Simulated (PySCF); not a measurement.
# C₅H₉O₂PS: magnetic properties

What do calculations give for the magnetic properties of C₅H₉O₂PS (`COC1=C(C)[P@@]1(=S)CO`)?

Programs: PySCF 2.14.0, with routines of our own; each step states its level. All values are computed. Atoms count from 0.

## (1) The starting structure

18 atoms, charge 0, multiplicity 1; geometry from: GFN2-xTB.

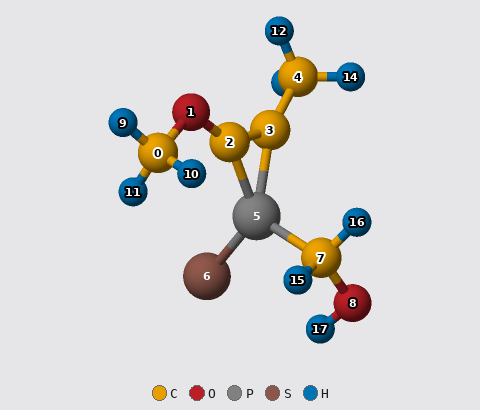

The starting geometry (carbon amber, oxygen red, phosphorus grey, sulfur brown, hydrogen blue).

## (2) Magnetic properties: GIAO HF/pcSseg-1

What the job is given:

```
{"job": {"kind": "mag", "xc": "HF", "basis": "pcSseg-1", "isotopologues": 0}, "charge": 0, "multiplicity": 1}
C      2.430964    -0.861297    -1.222311
O      1.688965     0.342314    -1.317577
C      0.665448     0.442543    -0.488477
C     -0.323575     1.286324    -0.139227
C     -0.906360     2.600361    -0.468536
P     -0.226664    -0.155626     0.967341
S      0.394755    -0.256879     2.807936
C     -1.433826    -1.536457     0.537836
O     -2.338236    -1.703758     1.574094
H      3.317119    -0.725236    -1.838442
H      1.845773    -1.706381    -1.598090
H      2.724664    -1.054789    -0.186500
H     -0.336006     3.057934    -1.275005
H     -0.883265     3.252576     0.404175
H     -1.945739     2.491001    -0.777697
H     -0.843069    -2.450940     0.353188
H     -1.989320    -1.271152    -0.364446
H     -1.850386    -1.744222     2.413417
```

Level: GIAO HF/pcSseg-1 magnetisability, rotational g tensor and spin-rotation constants, non-relativistic, gas phase.

Launch:

```
$ OMP_NUM_THREADS=1 python excited_run.py task.json out
```

This one command runs all jobs of the session in turn.

What it wrote:

```text
final grid: 150480 points
cycle   1  E = -1082.1878425097  dE =  2.302e+00  |g| = 8.291e-01  |ddm| = 4.001e+00
cycle   2  E = -1082.3258973856  dE = -1.381e-01  |g| = 4.983e-01  |ddm| = 1.576e+00
cycle   3  E = -1082.3833607631  dE = -5.746e-02  |g| = 9.563e-02  |ddm| = 6.880e-01
cycle   4  E = -1082.3864882173  dE = -3.127e-03  |g| = 2.436e-02  |ddm| = 1.699e-01
cycle   5  E = -1082.3867076629  dE = -2.194e-04  |g| = 7.431e-03  |ddm| = 4.430e-02
cycle   6  E = -1082.3867312708  dE = -2.361e-05  |g| = 2.676e-03  |ddm| = 1.747e-02
cycle   7  E = -1082.3867351237  dE = -3.853e-06  |g| = 1.036e-03  |ddm| = 7.469e-03
cycle   8  E = -1082.3867358213  dE = -6.976e-07  |g| = 3.425e-04  |ddm| = 3.797e-03
cycle   9  E = -1082.3867359227  dE = -1.014e-07  |g| = 1.244e-04  |ddm| = 1.582e-03
cycle  10  E = -1082.3867359345  dE = -1.183e-08  |g| = 5.393e-05  |ddm| = 4.746e-04
cycle  11  E = -1082.3867359368  dE = -2.326e-09  |g| = 2.040e-05  |ddm| = 1.900e-04
cycle  12  E = -1082.3867359374  dE = -5.271e-10  |g| = 8.231e-06  |ddm| = 9.698e-05
converged SCF energy = -1082.3867359374

Magnetisability tensor (1e-30 J/T^2)
    -1673.29       48.21      -66.51
       48.21    -1718.72      -28.29
      -66.51      -28.29    -1679.43
isotropic -1690.48   principal values   -1754.05  -1730.27  -1587.11
isotropic susceptibility -101.803 1e-6 cm^3/mol

Inertial axes            a          b          c
rot. const./GHz      1.3268     0.8071     0.7319
chi total           -95.874   -105.488   -104.047
chi diamagnetic   -1054.852  -1570.331  -1759.283
chi paramagnetic    958.978   1464.843   1655.236
quadrupole/D A       -7.101     13.269     -6.168
g nuclear            0.5824     0.5452     0.5633
g electronic        -0.5978    -0.5554    -0.5691
g total             -0.0153    -0.0102    -0.0058

Spin-rotation constants (kHz, H = +C I.J)
atom  isotope        aa         bb         cc
  5    31P        2.223      1.351      0.497
  9     1H        0.047     -0.074     -0.079
 10     1H       -0.119     -0.088      0.019
 11     1H       -0.065     -0.053     -0.038
 12     1H        0.036     -0.085     -0.080
 13     1H       -0.130     -0.073     -0.004
 14     1H       -0.131     -0.036     -0.040
 15     1H       -0.155      0.021     -0.053
 16     1H       -0.128     -0.039     -0.021
 17     1H       -0.085     -0.073     -0.046
  0    13C*       0.285      0.106      0.161
  1    17O*      -0.106     -0.164     -0.025
  2    13C*       0.749      0.255      0.144
  3    13C*       0.566      0.267      0.092
  4    13C*       0.166      0.100      0.077
  6    33S*       0.223      0.092      0.028
  7    13C*       0.239      0.176      0.151
  8    17O*      -0.124     -0.037     -0.009
* in the singly substituted isotopologue
```

It took 39 s on 1 thread of Arm Neoverse V2, shared host; peak memory 1 GiB.

In short:

| quantity | value |
| --- | --- |
| magnetisability | -1690·10⁻³⁰ J/T² |
| molar susceptibility | -101.8·10⁻⁶ cm³/mol |
| rotational g (a, b, c) | -0.0153, -0.0102, -0.0058 |

Orbitals, density, ELF and potential are computed afterwards from the orbital file.

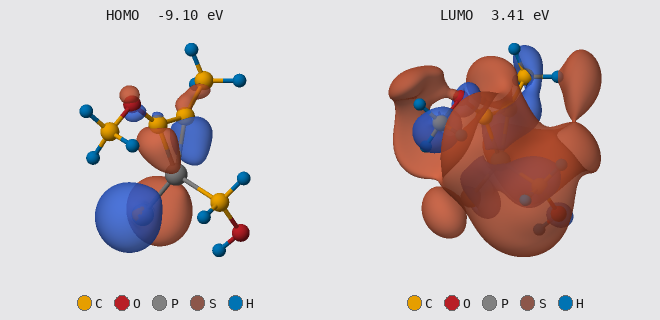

Frontier orbitals at HF/pcSseg-1; each surface holds 70 % of the orbital's density, blue and red mark the sign.

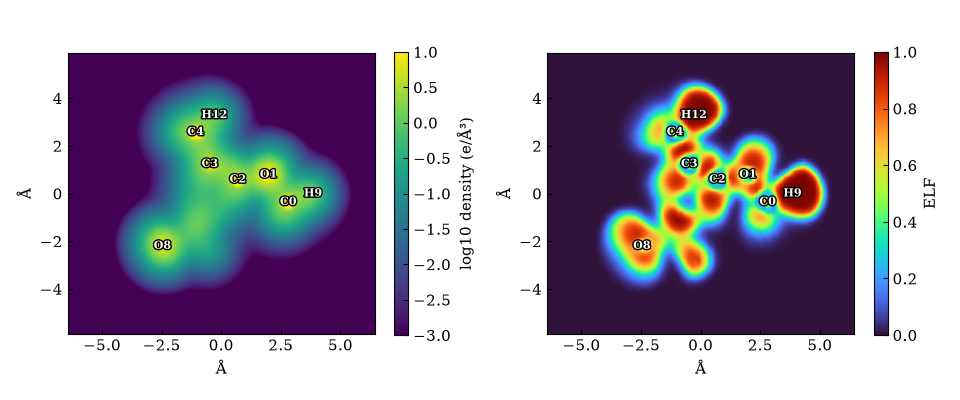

Density (left) and ELF (right) in a plane through or near 8 of the atoms.

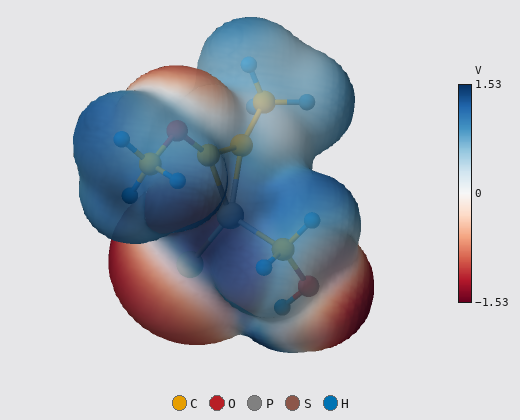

The potential that a unit positive charge feels on the 0.002 e/bohr³ surface, from -1.53 V near O8 to 1.46 V near H15.

## (3) Magnetic properties: GIAO revPBE/cc-pVDZ, grid 1

Settings changed since step 2:

```diff
@@ -1,2 +1,2 @@
-{"job": {"kind": "mag", "xc": "HF", "basis": "pcSseg-1", "isotopologues": 0}, "charge": 0, "multiplicity": 1}
+{"job": {"kind": "mag", "xc": "revPBE", "basis": "cc-pVDZ", "grid": 1, "scf": {"guess": "atom"}}, "charge": 0, "multiplicity": 1}
 C      2.430964    -0.861297    -1.222311
```

Level: GIAO revPBE/cc-pVDZ magnetisability, rotational g tensor and spin-rotation constants, non-relativistic, gas phase.

What it wrote:

```text
final grid: 71240 points
cycle   1  E = -1085.1328549229  dE =  2.448e+00  |g| = 1.426e+00  |ddm| = 9.860e+00
cycle   2  E = -1084.1315339488  dE =  1.001e+00  |g| = 2.361e+00  |ddm| = 6.808e+00
cycle   3  E = -1085.5554462476  dE = -1.424e+00  |g| = 5.525e-01  |ddm| = 4.633e+00
cycle   4  E = -1085.6415353554  dE = -8.609e-02  |g| = 1.887e-01  |ddm| = 1.342e+00
cycle   5  E = -1085.6458380147  dE = -4.303e-03  |g| = 1.533e-01  |ddm| = 5.223e-01
cycle   6  E = -1085.6517792124  dE = -5.941e-03  |g| = 3.666e-02  |ddm| = 2.499e-01
cycle   7  E = -1085.6520218781  dE = -2.427e-04  |g| = 1.413e-02  |ddm| = 6.806e-02
cycle   8  E = -1085.6520715035  dE = -4.963e-05  |g| = 5.261e-03  |ddm| = 3.051e-02
cycle   9  E = -1085.6520790789  dE = -7.575e-06  |g| = 1.342e-03  |ddm| = 1.131e-02
cycle  10  E = -1085.6520795365  dE = -4.576e-07  |g| = 4.502e-04  |ddm| = 2.691e-03
cycle  11  E = -1085.6520795701  dE = -3.359e-08  |g| = 2.429e-04  |ddm| = 9.698e-04
cycle  12  E = -1085.6520795856  dE = -1.546e-08  |g| = 3.686e-05  |ddm| = 4.226e-04
cycle  13  E = -1085.6520795852  dE =  3.447e-10  |g| = 5.084e-05  |ddm| = 1.437e-04
cycle  14  E = -1085.6520795860  dE = -7.144e-10  |g| = 6.803e-06  |ddm| = 9.532e-05
converged SCF energy = -1085.6520795860

Magnetisability tensor (1e-30 J/T^2)
    -1575.18       64.14      -60.74
       64.14    -1634.42      -22.39
      -60.74      -22.39    -1572.67
isotropic -1594.09   principal values   -1677.93  -1617.39  -1486.94
isotropic susceptibility -95.998 1e-6 cm^3/mol

Inertial axes            a          b          c
rot. const./GHz      1.3268     0.8071     0.7319
chi total           -89.879   -100.916    -97.200
chi diamagnetic   -1050.972  -1562.058  -1752.996
chi paramagnetic    961.093   1461.142   1655.796
quadrupole/D A       -3.252      9.658     -6.405
g nuclear            0.5824     0.5452     0.5633
g electronic        -0.5991    -0.5540    -0.5693
g total             -0.0167    -0.0088    -0.0060

Spin-rotation constants (kHz, H = +C I.J)
atom  isotope        aa         bb         cc
  5    31P        2.128      1.302      0.522
  9     1H        0.052     -0.073     -0.079
 10     1H       -0.117     -0.087      0.024
 11     1H       -0.059     -0.052     -0.035
 12     1H        0.043     -0.087     -0.082
 13     1H       -0.130     -0.074     -0.001
 14     1H       -0.131     -0.035     -0.039
 15     1H       -0.149      0.029     -0.049
 16     1H       -0.115     -0.037     -0.018
 17     1H       -0.097     -0.076     -0.044
  0    13C*       0.291      0.101      0.162
  1    17O*      -0.158     -0.193     -0.051
  2    13C*       0.637      0.258      0.155
  3    13C*       0.493      0.258      0.110
  4    13C*       0.166      0.097      0.080
  6    33S*       0.266      0.096      0.049
  7    13C*       0.246      0.187      0.158
  8    17O*      -0.148     -0.052     -0.027
* in the singly substituted isotopologue
```

Run time: 39 s. Hardware: 1 thread of Arm Neoverse V2, shared host; peak memory 0.72 GiB.

Key values:

| quantity | value |
| --- | --- |
| magnetisability | -1594·10⁻³⁰ J/T² |
| molar susceptibility | -96.0·10⁻⁶ cm³/mol |
| rotational g (a, b, c) | -0.0167, -0.0088, -0.0060 |

## (4) Magnetic properties: GIAO KT1/3-21G

Settings changed since step 3:

```diff
@@ -1,2 +1,2 @@
-{"job": {"kind": "mag", "xc": "revPBE", "basis": "cc-pVDZ", "grid": 1, "scf": {"guess": "atom"}}, "charge": 0, "multiplicity": 1}
+{"job": {"kind": "mag", "xc": "KT1", "basis": "3-21G", "scf": {"conv": 0.1, "damp": 0.9, "max_cycle": 57}}, "charge": 0, "multiplicity": 1}
 C      2.430964    -0.861297    -1.222311
```

Method: GIAO KT1/3-21G magnetisability, rotational g tensor and spin-rotation constants, non-relativistic, gas phase.

What it wrote:

```text
damping 0.90 in the first 6 cycles
final grid: 150480 points
cycle   1  E = -1087.9447919715  dE =  9.083e-01  |g| = 8.291e-01  |ddm| = 4.809e+00
cycle   2  E = -1088.0182204849  dE = -7.343e-02  |g| = 6.065e-01  |ddm| = 3.111e-01
cycle   3  E = -1088.0582361061  dE = -4.002e-02  |g| = 4.427e-01  |ddm| = 2.405e-01
cycle   4  E = -1088.0797605901  dE = -2.152e-02  |g| = 3.239e-01  |ddm| = 1.819e-01
cycle   5  E = -1088.0913009030  dE = -1.154e-02  |g| = 2.386e-01  |ddm| = 1.355e-01
converged SCF energy = -1088.0913009030

Magnetisability tensor (1e-30 J/T^2)
    -1380.79        7.77       38.99
        7.77    -1518.54       25.80
       38.99       25.80    -1375.59
isotropic -1424.97   principal values   -1523.07  -1415.97  -1335.88
isotropic susceptibility -85.814 1e-6 cm^3/mol

Inertial axes            a          b          c
rot. const./GHz      1.3268     0.8071     0.7319
chi total           -86.720    -87.570    -83.153
chi diamagnetic   -1053.230  -1568.624  -1755.280
chi paramagnetic    966.511   1481.054   1672.127
quadrupole/D A       -5.705     14.520     -8.815
g nuclear            0.5824     0.5452     0.5633
g electronic        -0.6025    -0.5616    -0.5749
g total             -0.0200    -0.0164    -0.0117

Spin-rotation constants (kHz, H = +C I.J)
atom  isotope        aa         bb         cc
  5    31P        1.933      1.203      0.481
  9     1H        0.044     -0.079     -0.086
 10     1H       -0.130     -0.101      0.010
 11     1H       -0.073     -0.066     -0.050
 12     1H        0.049     -0.093     -0.082
 13     1H       -0.128     -0.084      0.005
 14     1H       -0.137     -0.043     -0.036
 15     1H       -0.170      0.011     -0.069
 16     1H       -0.138     -0.047     -0.037
 17     1H       -0.125     -0.091     -0.053
  0    13C*       0.250      0.085      0.135
  1    17O*      -0.158     -0.184     -0.085
  2    13C*       0.518      0.204      0.116
  3    13C*       0.393      0.209      0.080
  4    13C*       0.164      0.089      0.078
  6    33S*       0.307      0.120      0.073
  7    13C*       0.211      0.153      0.129
  8    17O*      -0.157     -0.130     -0.050
* in the singly substituted isotopologue
```

Wall time 15 s (1 thread of Arm Neoverse V2, shared host); peak memory 0.58 GiB.

A normal end doesn't make this result sound: the SCF threshold of 0.1 Eh is far too loose.

## (5) Magnetic properties side by side

| level | ξ (10⁻³⁰ J/T²) | g(a) | g(b) | gap (eV) | functions | time |
| --- | --- | --- | --- | --- | --- | --- |
| GIAO HF/pcSseg-1 | -1690 | -0.0153 | -0.0102 | 12.51 | 212 | 39 s |
| GIAO revPBE/cc-pVDZ, grid 1 | -1594 | -0.0167 | -0.0088 | 4.46 | 179 | 39 s |

## (6) Results

| quantity | value |
| --- | --- |
| magnetisability (step 2, GIAO HF/pcSseg-1) | -1690·10⁻³⁰ J/T² |
| molar susceptibility (step 2, GIAO HF/pcSseg-1) | -101.8·10⁻⁶ cm³/mol |
| rotational g (a, b, c) (step 2, GIAO HF/pcSseg-1) | -0.0153, -0.0102, -0.0058 |
| surface potential, least and greatest | -1.53 V and 1.46 V |
| magnetisability over the levels | -1690 to -1594·10⁻³⁰ J/T² |
| runs | 0 failed, 1 ended on unsound input |

In words: The magnetisability spreads by 5.9 % over 2 levels of like cost. Two levels can agree by chance, so this spread shows no convergence. Vibrational averaging and real surroundings are missing from these values.
